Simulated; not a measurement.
**Molecular dynamics of WH$_{5}$ClO$_{3}$F (part 1 of 3)**

The run: molecular dynamics of WH$_{5}$ClO$_{3}$F, multiplicity 2. Method and program: UHF/def2-SVP.

It belongs to a series of runs on one base structure; here: dynamics from the highest image of the converged band.

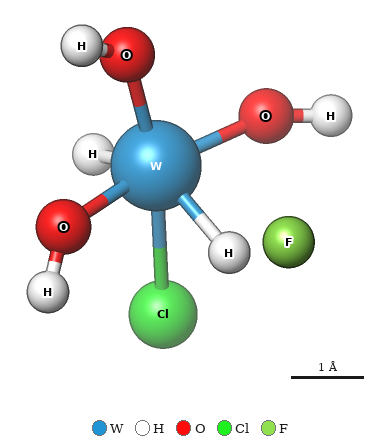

**Figure 1.** The structure as given in the input (ball-and-stick view, seen at a tilt). Sticks mark near contacts. Bond lengths as drawn: Cl–W 2.51 Å, H–O 0.94 to 0.95 Å, H–W 1.66 to 1.71 Å and O–W 1.82 to 1.88 Å.

**Input file**
```yaml
crystal:
  periodic: [false, false, false]
  atoms:
    - { symbol: W, position_ang: [0.006314, 0.07423, -0.047787] }
    - { symbol: H, position_ang: [0.017727, -0.646278, 1.504247] }
    - { symbol: O, position_ang: [1.820082, -0.084997, 0.076533] }
    - { symbol: H, position_ang: [2.640771, -0.397925, 0.422241] }
    - { symbol: O, position_ang: [0.07658, 1.940932, -0.282786] }
    - { symbol: H, position_ang: [-0.619972, 2.579349, -0.229617] }
    - { symbol: O, position_ang: [-1.815821, 0.290374, 0.290261] }
    - { symbol: H, position_ang: [-2.472011, -0.292682, 0.64471] }
    - { symbol: Cl, position_ang: [-0.411461, -2.400961, -0.041797] }
    - { symbol: H, position_ang: [-0.109678, -0.532165, -1.594003] }
    - { symbol: F, position_ang: [0.233167, 0.219019, 2.911999] }
magnetization:
  spin_polarized: true
  initial_magnetization: 1
basis:
  gaussian: { orbitals: def2-SVP }
hamiltonian:
  xc: hf
md:
  timestep: 0.5
  n_steps: 200
  ensemble: nve
  temperature: 300.0
  initial_velocities: maxwell_boltzmann
  seed: 10572
```

Launched with:
```bash
dft run input.yaml --threads 4 --pin off --max-ram 5120MiB --backend cpu --events-out ev --progress --plain --runs-dir out
```

**Log**
```
Engine: dft, x86_64-unknown-linux-gnu
Functional definition: HF
  exchange = exact_x
  correlation = 0
1359 factors; integrals over basis functions are off by at most 3.0e-4 eV
mean field evaluation 1: about -23181.6119 eV, gradient 5.2e1 eV
mean field evaluation 2: about -23181.6174 eV, gradient 5.2e1 eV
mean field evaluation 4: about -23192.7481 eV, gradient 5.4e0 eV
mean field evaluation 8: about -23193.6817 eV, gradient 3.2e0 eV
mean field evaluation 16: about -23194.3374 eV, gradient 2.0e-5 eV
mean field evaluation 32: about -23192.2142 eV, gradient 2.1e1 eV
mean field evaluation 64: about -23193.9696 eV, gradient 1.1e0 eV
mean field evaluation 96: about -23191.8816 eV, gradient 1.7e0 eV
mean field evaluation 128: about -23190.1137 eV, gradient 1.3e1 eV
mean field evaluation 160: about -23194.3347 eV, gradient 1.9e-1 eV
mean field -23194.33737771 eV, -852.3761769444 hartree, gradient 2.4e-5 eV, S^2 0.872015; 1 other end points of the search recorded, 0 dependent functions left out
the calculation of the forces begins
reference -23194.33737771 eV, -852.3761769444 hartree; 35, 34 occupied and 96, 97 virtual orbitals, 1359 factors
md step     0: t =     0.00 fs  T =   300.0 K  F+E_penalty+E_count = -23194.33737771 eV  E_kin = 0.349002 eV  conserved = -23193.98837572 eV  (233 SCF iters)
these checks for a lower state are left out or cut short: starts, cluster_reference, orbital_swaps, neighbouring_geometries, increment
1359 factors; integrals over basis functions are off by at most 3.0e-4 eV
mean field -23194.33335425 eV, -852.3760290849 hartree, gradient 2.3e-5 eV, S^2 0.865122; 0 other end points of the search recorded, 0 dependent functions left out
the calculation of the forces begins
reference -23194.33335425 eV, -852.3760290849 hartree; 35, 34 occupied and 96, 97 virtual orbitals, 1359 factors
md step     1: t =     0.50 fs  T =   296.7 K  F+E_penalty+E_count = -23194.33335425 eV  E_kin = 0.345108 eV  conserved = -23193.98824576 eV  (67 SCF iters)
[... from here on the SCF iterations and repeated set-up lines of each step are left out, up to the last step ...]
md step     2: t =     1.00 fs  T =   288.0 K  F+E_penalty+E_count = -23194.32303897 eV  E_kin = 0.335087 eV  conserved = -23193.98795180 eV  (66 SCF iters)
md step     3: t =     1.50 fs  T =   277.9 K  F+E_penalty+E_count = -23194.31097224 eV  E_kin = 0.323311 eV  conserved = -23193.98766148 eV  (64 SCF iters)
md step     4: t =     2.00 fs  T =   270.1 K  F+E_penalty+E_count = -23194.30168294 eV  E_kin = 0.314165 eV  conserved = -23193.98751807 eV  (64 SCF iters)
md step     5: t =     2.50 fs  T =   266.3 K  F+E_penalty+E_count = -23194.29742317 eV  E_kin = 0.309839 eV  conserved = -23193.98758450 eV  (65 SCF iters)
md step     6: t =     3.00 fs  T =   265.9 K  F+E_penalty+E_count = -23194.29716246 eV  E_kin = 0.309339 eV  conserved = -23193.98782386 eV  (65 SCF iters)
md step     7: t =     3.50 fs  T =   265.7 K  F+E_penalty+E_count = -23194.29718232 eV  E_kin = 0.309072 eV  conserved = -23193.98811009 eV  (66 SCF iters)
md step     8: t =     4.00 fs  T =   262.0 K  F+E_penalty+E_count = -23194.29308101 eV  E_kin = 0.304807 eV  conserved = -23193.98827391 eV  (65 SCF iters)
md step     9: t =     4.50 fs  T =   252.9 K  F+E_penalty+E_count = -23194.28240698 eV  E_kin = 0.294217 eV  conserved = -23193.98818995 eV  (67 SCF iters)
md step    10: t =     5.00 fs  T =   239.5 K  F+E_penalty+E_count = -23194.26653434 eV  E_kin = 0.278659 eV  conserved = -23193.98787562 eV  (65 SCF iters)
md step    11: t =     5.50 fs  T =   225.9 K  F+E_penalty+E_count = -23194.25030930 eV  E_kin = 0.262789 eV  conserved = -23193.98752046 eV  (64 SCF iters)
md step    12: t =     6.00 fs  T =   216.4 K  F+E_penalty+E_count = -23194.23913406 eV  E_kin = 0.251762 eV  conserved = -23193.98737214 eV  (61 SCF iters)
md step    13: t =     6.50 fs  T =   212.9 K  F+E_penalty+E_count = -23194.23525481 eV  E_kin = 0.247716 eV  conserved = -23193.98753922 eV  (63 SCF iters)
md step    14: t =     7.00 fs  T =   213.4 K  F+E_penalty+E_count = -23194.23615209 eV  E_kin = 0.248256 eV  conserved = -23193.98789559 eV  (63 SCF iters)
md step    15: t =     7.50 fs  T =   213.4 K  F+E_penalty+E_count = -23194.23640675 eV  E_kin = 0.248216 eV  conserved = -23193.98819043 eV  (62 SCF iters)
md step    16: t =     8.00 fs  T =   209.1 K  F+E_penalty+E_count = -23194.23146407 eV  E_kin = 0.243220 eV  conserved = -23193.98824406 eV  (60 SCF iters)
md step    17: t =     8.50 fs  T =   199.7 K  F+E_penalty+E_count = -23194.22041173 eV  E_kin = 0.232362 eV  conserved = -23193.98805014 eV  (63 SCF iters)
md step    18: t =     9.00 fs  T =   187.8 K  F+E_penalty+E_count = -23194.20616537 eV  E_kin = 0.218425 eV  conserved = -23193.98773990 eV  (59 SCF iters)
md step    19: t =     9.50 fs  T =   177.1 K  F+E_penalty+E_count = -23194.19349836 eV  E_kin = 0.206015 eV  conserved = -23193.98748378 eV  (61 SCF iters)
md step    20: t =    10.00 fs  T =   171.0 K  F+E_penalty+E_count = -23194.18638877 eV  E_kin = 0.198982 eV  conserved = -23193.98740696 eV  (61 SCF iters)
md step    21: t =    10.50 fs  T =   170.6 K  F+E_penalty+E_count = -23194.18603569 eV  E_kin = 0.198492 eV  conserved = -23193.98754342 eV  (61 SCF iters)
md step    22: t =    11.00 fs  T =   174.1 K  F+E_penalty+E_count = -23194.19031621 eV  E_kin = 0.202491 eV  conserved = -23193.98782546 eV  (63 SCF iters)
md step    23: t =    11.50 fs  T =   177.7 K  F+E_penalty+E_count = -23194.19487327 eV  E_kin = 0.206770 eV  conserved = -23193.98810377 eV  (61 SCF iters)
md step    24: t =    12.00 fs  T =   178.2 K  F+E_penalty+E_count = -23194.19547301 eV  E_kin = 0.207265 eV  conserved = -23193.98820820 eV  (62 SCF iters)
md step    25: t =    12.50 fs  T =   174.1 K  F+E_penalty+E_count = -23194.19062174 eV  E_kin = 0.202575 eV  conserved = -23193.98804707 eV  (63 SCF iters)
md step    26: t =    13.00 fs  T =   167.8 K  F+E_penalty+E_count = -23194.18289533 eV  E_kin = 0.195199 eV  conserved = -23193.98769658 eV  (63 SCF iters)
md step    27: t =    13.50 fs  T =   163.6 K  F+E_penalty+E_count = -23194.17769072 eV  E_kin = 0.190304 eV  conserved = -23193.98738721 eV  (62 SCF iters)
md step    28: t =    14.00 fs  T =   165.4 K  F+E_penalty+E_count = -23194.17971409 eV  E_kin = 0.192369 eV  conserved = -23193.98734490 eV  (64 SCF iters)
md step    29: t =    14.50 fs  T =   173.6 K  F+E_penalty+E_count = -23194.18960566 eV  E_kin = 0.202002 eV  conserved = -23193.98760352 eV  (65 SCF iters)
md step    30: t =    15.00 fs  T =   185.2 K  F+E_penalty+E_count = -23194.20343355 eV  E_kin = 0.215457 eV  conserved = -23193.98797699 eV  (66 SCF iters)
md step    31: t =    15.50 fs  T =   195.3 K  F+E_penalty+E_count = -23194.21546081 eV  E_kin = 0.227241 eV  conserved = -23193.98821942 eV  (68 SCF iters)
md step    32: t =    16.00 fs  T =   200.9 K  F+E_penalty+E_count = -23194.22187104 eV  E_kin = 0.233666 eV  conserved = -23193.98820467 eV  (71 SCF iters)
md step    33: t =    16.50 fs  T =   201.8 K  F+E_penalty+E_count = -23194.22276664 eV  E_kin = 0.234788 eV  conserved = -23193.98797895 eV  (68 SCF iters)
md step    34: t =    17.00 fs  T =   201.0 K  F+E_penalty+E_count = -23194.22154627 eV  E_kin = 0.233851 eV  conserved = -23193.98769541 eV  (69 SCF iters)
md step    35: t =    17.50 fs  T =   202.1 K  F+E_penalty+E_count = -23194.22257792 eV  E_kin = 0.235064 eV  conserved = -23193.98751385 eV  (67 SCF iters)
md step    36: t =    18.00 fs  T =   207.3 K  F+E_penalty+E_count = -23194.22868789 eV  E_kin = 0.241158 eV  conserved = -23193.98753019 eV  (68 SCF iters)
md step    37: t =    18.50 fs  T =   216.5 K  F+E_penalty+E_count = -23194.23963199 eV  E_kin = 0.251889 eV  conserved = -23193.98774294 eV  (67 SCF iters)
md step    38: t =    19.00 fs  T =   227.0 K  F+E_penalty+E_count = -23194.25212085 eV  E_kin = 0.264069 eV  conserved = -23193.98805192 eV  (70 SCF iters)
md step    39: t =    19.50 fs  T =   234.8 K  F+E_penalty+E_count = -23194.26141478 eV  E_kin = 0.273124 eV  conserved = -23193.98829125 eV  (71 SCF iters)
md step    40: t =    20.00 fs  T =   236.9 K  F+E_penalty+E_count = -23194.26391887 eV  E_kin = 0.275614 eV  conserved = -23193.98830504 eV  (73 SCF iters)
md step    41: t =    20.50 fs  T =   233.4 K  F+E_penalty+E_count = -23194.25954789 eV  E_kin = 0.271496 eV  conserved = -23193.98805210 eV  (74 SCF iters)
md step    42: t =    21.00 fs  T =   227.4 K  F+E_penalty+E_count = -23194.25226691 eV  E_kin = 0.264596 eV  conserved = -23193.98767105 eV  (71 SCF iters)
md step    43: t =    21.50 fs  T =   223.9 K  F+E_penalty+E_count = -23194.24791397 eV  E_kin = 0.260498 eV  conserved = -23193.98741555 eV  (68 SCF iters)
md step    44: t =    22.00 fs  T =   226.0 K  F+E_penalty+E_count = -23194.25037064 eV  E_kin = 0.262905 eV  conserved = -23193.98746534 eV  (69 SCF iters)
md step    45: t =    22.50 fs  T =   233.0 K  F+E_penalty+E_count = -23194.25888495 eV  E_kin = 0.271109 eV  conserved = -23193.98777601 eV  (70 SCF iters)
md step    46: t =    23.00 fs  T =   241.2 K  F+E_penalty+E_count = -23194.26872587 eV  E_kin = 0.280604 eV  conserved = -23193.98812236 eV  (69 SCF iters)
md step    47: t =    23.50 fs  T =   246.1 K  F+E_penalty+E_count = -23194.27454994 eV  E_kin = 0.286265 eV  conserved = -23193.98828464 eV  (66 SCF iters)
md step    48: t =    24.00 fs  T =   245.5 K  F+E_penalty+E_count = -23194.27376581 eV  E_kin = 0.285574 eV  conserved = -23193.98819199 eV  (68 SCF iters)
md step    49: t =    24.50 fs  T =   240.5 K  F+E_penalty+E_count = -23194.26770127 eV  E_kin = 0.279771 eV  conserved = -23193.98793010 eV  (69 SCF iters)
md step    50: t =    25.00 fs  T =   234.4 K  F+E_penalty+E_count = -23194.26035420 eV  E_kin = 0.272696 eV  conserved = -23193.98765842 eV  (71 SCF iters)
md step    51: t =    25.50 fs  T =   230.7 K  F+E_penalty+E_count = -23194.25593129 eV  E_kin = 0.268412 eV  conserved = -23193.98751949 eV  (103 SCF iters)
md step    52: t =    26.00 fs  T =   231.2 K  F+E_penalty+E_count = -23194.25659384 eV  E_kin = 0.269012 eV  conserved = -23193.98758150 eV  (64 SCF iters)
md step    53: t =    26.50 fs  T =   235.1 K  F+E_penalty+E_count = -23194.26136773 eV  E_kin = 0.273552 eV  conserved = -23193.98781527 eV  (69 SCF iters)
md step    54: t =    27.00 fs  T =   239.4 K  F+E_penalty+E_count = -23194.26661247 eV  E_kin = 0.278511 eV  conserved = -23193.98810127 eV  (72 SCF iters)
md step    55: t =    27.50 fs  T =   240.4 K  F+E_penalty+E_count = -23194.26791890 eV  E_kin = 0.279646 eV  conserved = -23193.98827264 eV  (72 SCF iters)
md step    56: t =    28.00 fs  T =   236.0 K  F+E_penalty+E_count = -23194.26270199 eV  E_kin = 0.274501 eV  conserved = -23193.98820086 eV  (71 SCF iters)
md step    57: t =    28.50 fs  T =   227.1 K  F+E_penalty+E_count = -23194.25212645 eV  E_kin = 0.264231 eV  conserved = -23193.98789553 eV  (74 SCF iters)
md step    58: t =    29.00 fs  T =   217.8 K  F+E_penalty+E_count = -23194.24087778 eV  E_kin = 0.253340 eV  conserved = -23193.98753732 eV  (67 SCF iters)
md step    59: t =    29.50 fs  T =   212.3 K  F+E_penalty+E_count = -23194.23438613 eV  E_kin = 0.247016 eV  conserved = -23193.98737039 eV  (67 SCF iters)
md step    60: t =    30.00 fs  T =   212.9 K  F+E_penalty+E_count = -23194.23517287 eV  E_kin = 0.247663 eV  conserved = -23193.98751003 eV  (70 SCF iters)
md step    61: t =    30.50 fs  T =   217.7 K  F+E_penalty+E_count = -23194.24113835 eV  E_kin = 0.253291 eV  conserved = -23193.98784702 eV  (69 SCF iters)
md step    62: t =    31.00 fs  T =   222.7 K  F+E_penalty+E_count = -23194.24717944 eV  E_kin = 0.259033 eV  conserved = -23193.98814601 eV  (72 SCF iters)
md step    63: t =    31.50 fs  T =   223.9 K  F+E_penalty+E_count = -23194.24871981 eV  E_kin = 0.260490 eV  conserved = -23193.98823007 eV  (75 SCF iters)
md step    64: t =    32.00 fs  T =   220.4 K  F+E_penalty+E_count = -23194.24444176 eV  E_kin = 0.256361 eV  conserved = -23193.98808078 eV  (75 SCF iters)
md step    65: t =    32.50 fs  T =   213.9 K  F+E_penalty+E_count = -23194.23664342 eV  E_kin = 0.248832 eV  conserved = -23193.98781104 eV  (74 SCF iters)
md step    66: t =    33.00 fs  T =   208.0 K  F+E_penalty+E_count = -23194.22953226 eV  E_kin = 0.241954 eV  conserved = -23193.98757850 eV  (215 SCF iters)
md step    67: t =    33.50 fs  T =   205.7 K  F+E_penalty+E_count = -23194.22676672 eV  E_kin = 0.239262 eV  conserved = -23193.98750505 eV  (74 SCF iters)
md step    68: t =    34.00 fs  T =   207.9 K  F+E_penalty+E_count = -23194.22951991 eV  E_kin = 0.241889 eV  conserved = -23193.98763084 eV  (74 SCF iters)
md step    69: t =    34.50 fs  T =   213.1 K  F+E_penalty+E_count = -23194.23583707 eV  E_kin = 0.247937 eV  conserved = -23193.98789959 eV  (74 SCF iters)
md step    70: t =    35.00 fs  T =   217.8 K  F+E_penalty+E_count = -23194.24153761 eV  E_kin = 0.253364 eV  conserved = -23193.98817373 eV  (76 SCF iters)
md step    71: t =    35.50 fs  T =   218.4 K  F+E_penalty+E_count = -23194.24238994 eV  E_kin = 0.254102 eV  conserved = -23193.98828838 eV  (76 SCF iters)
md step    72: t =    36.00 fs  T =   213.6 K  F+E_penalty+E_count = -23194.23665853 eV  E_kin = 0.248514 eV  conserved = -23193.98814498 eV  (76 SCF iters)
md step    73: t =    36.50 fs  T =   205.2 K  F+E_penalty+E_count = -23194.22655883 eV  E_kin = 0.238757 eV  conserved = -23193.98780164 eV  (76 SCF iters)
md step    74: t =    37.00 fs  T =   197.6 K  F+E_penalty+E_count = -23194.21730680 eV  E_kin = 0.229836 eV  conserved = -23193.98747076 eV  (75 SCF iters)
md step    75: t =    37.50 fs  T =   194.7 K  F+E_penalty+E_count = -23194.21389551 eV  E_kin = 0.226518 eV  conserved = -23193.98737733 eV  (76 SCF iters)
md step    76: t =    38.00 fs  T =   197.8 K  F+E_penalty+E_count = -23194.21774096 eV  E_kin = 0.230163 eV  conserved = -23193.98757823 eV  (75 SCF iters)
md step    77: t =    38.50 fs  T =   204.5 K  F+E_penalty+E_count = -23194.22582892 eV  E_kin = 0.237909 eV  conserved = -23193.98791974 eV  (74 SCF iters)
md step    78: t =    39.00 fs  T =   210.4 K  F+E_penalty+E_count = -23194.23298443 eV  E_kin = 0.244812 eV  conserved = -23193.98817261 eV  (72 SCF iters)
md step    79: t =    39.50 fs  T =   212.4 K  F+E_penalty+E_count = -23194.23532556 eV  E_kin = 0.247127 eV  conserved = -23193.98819888 eV  (75 SCF iters)
md step    80: t =    40.00 fs  T =   210.1 K  F+E_penalty+E_count = -23194.23241262 eV  E_kin = 0.244397 eV  conserved = -23193.98801528 eV  (73 SCF iters)
md step    81: t =    40.50 fs  T =   205.7 K  F+E_penalty+E_count = -23194.22705969 eV  E_kin = 0.239313 eV  conserved = -23193.98774693 eV  (74 SCF iters)
md step    82: t =    41.00 fs  T =   202.8 K  F+E_penalty+E_count = -23194.22342940 eV  E_kin = 0.235887 eV  conserved = -23193.98754281 eV  (72 SCF iters)
md step    83: t =    41.50 fs  T =   203.9 K  F+E_penalty+E_count = -23194.22470164 eV  E_kin = 0.237195 eV  conserved = -23193.98750654 eV  (71 SCF iters)
md step    84: t =    42.00 fs  T =   209.5 K  F+E_penalty+E_count = -23194.23143192 eV  E_kin = 0.243774 eV  conserved = -23193.98765800 eV  (71 SCF iters)
md step    85: t =    42.50 fs  T =   217.8 K  F+E_penalty+E_count = -23194.24124319 eV  E_kin = 0.253320 eV  conserved = -23193.98792339 eV  (72 SCF iters)
md step    86: t =    43.00 fs  T =   225.1 K  F+E_penalty+E_count = -23194.25000988 eV  E_kin = 0.261852 eV  conserved = -23193.98815797 eV  (73 SCF iters)
md step    87: t =    43.50 fs  T =   228.6 K  F+E_penalty+E_count = -23194.25414181 eV  E_kin = 0.265933 eV  conserved = -23193.98820841 eV  (73 SCF iters)
md step    88: t =    44.00 fs  T =   227.7 K  F+E_penalty+E_count = -23194.25292379 eV  E_kin = 0.264912 eV  conserved = -23193.98801220 eV  (72 SCF iters)
md step    89: t =    44.50 fs  T =   225.0 K  F+E_penalty+E_count = -23194.24940052 eV  E_kin = 0.261730 eV  conserved = -23193.98767073 eV  (73 SCF iters)
md step    90: t =    45.00 fs  T =   224.7 K  F+E_penalty+E_count = -23194.24877733 eV  E_kin = 0.261369 eV  conserved = -23193.98740861 eV  (111 SCF iters)
md step    91: t =    45.50 fs  T =   230.0 K  F+E_penalty+E_count = -23194.25502635 eV  E_kin = 0.267616 eV  conserved = -23193.98741053 eV  (75 SCF iters)
md step    92: t =    46.00 fs  T =   241.1 K  F+E_penalty+E_count = -23194.26812795 eV  E_kin = 0.280457 eV  conserved = -23193.98767143 eV  (77 SCF iters)
md step    93: t =    46.50 fs  T =   254.5 K  F+E_penalty+E_count = -23194.28412986 eV  E_kin = 0.296120 eV  conserved = -23193.98800942 eV  (76 SCF iters)
md step    94: t =    47.00 fs  T =   266.2 K  F+E_penalty+E_count = -23194.29785687 eV  E_kin = 0.309639 eV  conserved = -23193.98821758 eV  (76 SCF iters)
md step    95: t =    47.50 fs  T =   273.2 K  F+E_penalty+E_count = -23194.30606512 eV  E_kin = 0.317864 eV  conserved = -23193.98820117 eV  (77 SCF iters)
md step    96: t =    48.00 fs  T =   275.9 K  F+E_penalty+E_count = -23194.30895504 eV  E_kin = 0.320949 eV  conserved = -23193.98800648 eV  (75 SCF iters)
md step    97: t =    48.50 fs  T =   276.6 K  F+E_penalty+E_count = -23194.30952056 eV  E_kin = 0.321757 eV  conserved = -23193.98776357 eV  (78 SCF iters)
md step    98: t =    49.00 fs  T =   278.5 K  F+E_penalty+E_count = -23194.31154797 eV  E_kin = 0.323940 eV  conserved = -23193.98760828 eV  (77 SCF iters)
md step    99: t =    49.50 fs  T =   283.5 K  F+E_penalty+E_count = -23194.31747628 eV  E_kin = 0.329853 eV  conserved = -23193.98762302 eV  (77 SCF iters)
md step   100: t =    50.00 fs  T =   291.6 K  F+E_penalty+E_count = -23194.32708634 eV  E_kin = 0.339281 eV  conserved = -23193.98780547 eV  (76 SCF iters)
md step   101: t =    50.50 fs  T =   300.4 K  F+E_penalty+E_count = -23194.33754490 eV  E_kin = 0.349480 eV  conserved = -23193.98806468 eV  (76 SCF iters)
md step   102: t =    51.00 fs  T =   306.5 K  F+E_penalty+E_count = -23194.34485275 eV  E_kin = 0.356601 eV  conserved = -23193.98825168 eV  (76 SCF iters)
md step   103: t =    51.50 fs  T =   307.7 K  F+E_penalty+E_count = -23194.34616292 eV  E_kin = 0.357929 eV  conserved = -23193.98823429 eV  (75 SCF iters)
md step   104: t =    52.00 fs  T =   304.1 K  F+E_penalty+E_count = -23194.34177702 eV  E_kin = 0.353783 eV  conserved = -23193.98799364 eV  (75 SCF iters)
md step   105: t =    52.50 fs  T =   298.9 K  F+E_penalty+E_count = -23194.33536859 eV  E_kin = 0.347699 eV  conserved = -23193.98766996 eV  (74 SCF iters)
md step   106: t =    53.00 fs  T =   296.0 K  F+E_penalty+E_count = -23194.33182430 eV  E_kin = 0.344341 eV  conserved = -23193.98748300 eV  (73 SCF iters)
```

Timing: a run of the calculation behind this (11 atoms in its input) needed 8.3 min on 4 threads of Arm Neoverse V2, with a peak memory of 0.47 GiB. The host was shared, and the program was a development build.
